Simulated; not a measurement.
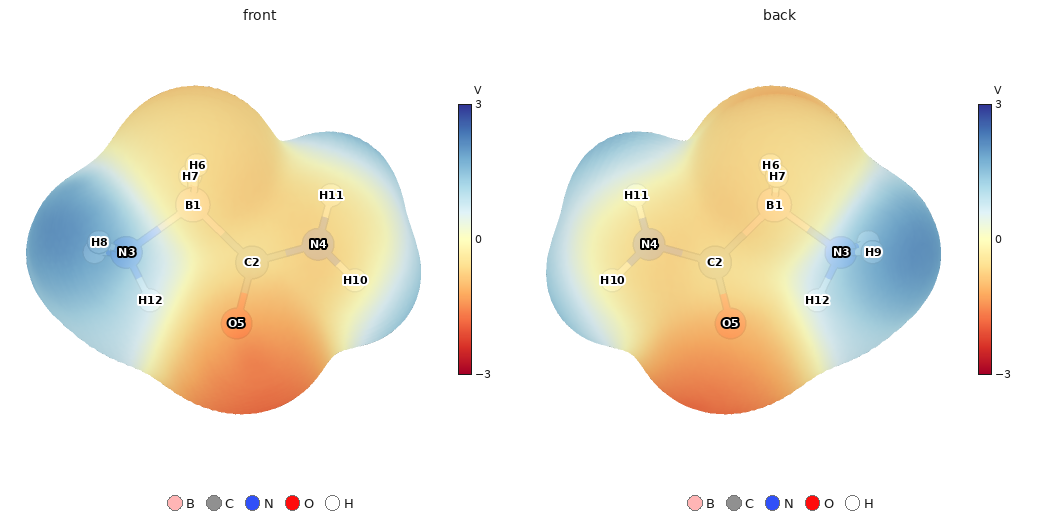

CH7BN2O. The molecular electrostatic potential painted on the density surface at 0.001 e/bohr³, seen from the front and from behind; the colour scale runs from red (negative) to blue (positive).

Geometry: PBE0-D4/def2-TZVP.

Method: RKS PBE0-D4/def2-TZVPP.

```xyz
12

B    -0.7262   -0.3522    0.0088
C     0.6688    0.2774   -0.5157
N    -0.5420   -0.1494    1.5958
N     0.9446    0.3006   -1.8314
O     1.4840    0.7407    0.2979
H    -1.6856    0.2816   -0.3709
H    -0.8249   -1.5326   -0.2421
H    -1.2375    0.4536    2.0163
H    -0.5054   -1.0157    2.1178
H     1.8116    0.6957   -2.1559
H     0.2919   -0.0722   -2.4956
H     0.3976    0.3174    1.6089
```

Q: Describe the electrostatic potential map.

A: The most negative region (about −1.8 V, or −42 kcal/mol for a unit charge) lies over O5, the most positive (about +2.0 V, or +46 kcal/mol for a unit charge) over H8 and H9. O5 is a likely acceptor of a hydrogen bond.

Run time: the PBE0-D4/def2-TZVPP single point behind this (12 atoms in its input) took 2 s (wall time) on 4 threads of AMD EPYC 7B13. Command: `dft run in.yaml --threads 4 --pin off --events-out ev --progress --plain --max-ram 10444MiB`. The host was shared, so the time is rough. The program was a development build.
